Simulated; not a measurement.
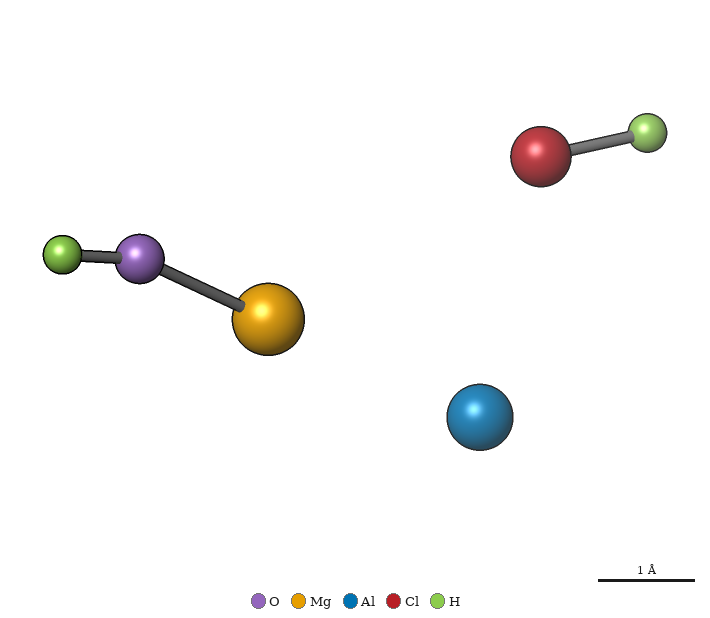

The structure as it stands in the input.

The calculation was set up as follows.

```yaml
crystal:
  periodic: [false, false, false]
  atoms:
    - {symbol: O, position_ang: [-0.109062, 1.478113, -2.285436]}
    - {symbol: Mg, position_ang: [-0.718075, 0.633763, -0.812015]}
    - {symbol: Al, position_ang: [-1.705129, -0.753575, 1.607550]}
    - {symbol: Cl, position_ang: [1.069954, -1.256515, 1.699221]}
    - {symbol: H, position_ang: [-0.083204, 1.992096, -3.100013]}
    - {symbol: H, position_ang: [1.346355, -1.980489, 2.763098]}
basis:
  gaussian: {orbitals: def2-TZVP}
hamiltonian: {xc: pbe0, dispersion: d4}
relax: {f_tol: 0.005, max_steps: 200}
```

It was started with:

```sh
dft run in.yaml --threads 2 --pin off --events-out ev --progress --plain --max-ram 4352MiB
```

What the program printed (its end):

```
mean field -26632.76807095 eV, -978.7361742688 hartree, gradient 1.3e-5 eV, S^2 0.000000; 1 other end points of the search recorded, 0 dependent functions left out
the calculation of the forces begins
reference -26632.76810842 eV, -978.7361756459 hartree; 26, 26 occupied and 123, 123 virtual orbitals, 1074 factors
Total energy: -26632.87792967 eV, -978.7402115022 hartree
Atom 0 at    -0.268048     1.543824    -2.350665 Å, force     0.000163     0.000697    -0.001082 eV/Å
Atom 1 at    -0.718767     0.669253    -0.867626 Å, force     0.000553     0.000332    -0.000652 eV/Å
Atom 2 at    -1.615050    -0.736257     1.558284 Å, force    -0.000426     0.000290    -0.000359 eV/Å
Atom 3 at     1.195971    -1.340717     1.799288 Å, force     0.000739     0.000820    -0.001505 eV/Å
Atom 4 at    -0.054471     2.016672    -3.143701 Å, force    -0.000688    -0.001415     0.002350 eV/Å
Atom 5 at     1.261205    -2.039382     2.876826 Å, force    -0.000342    -0.000723     0.001248 eV/Å
Dipole moment:     0.184189    -0.369868     0.533409 e Å
```

Timing: the PBE0-D4/def2-TZVP run behind this (6 atoms in its input) needed 34 s on 2 threads of Arm Neoverse V2. The host was shared with other jobs. The program was a development build.
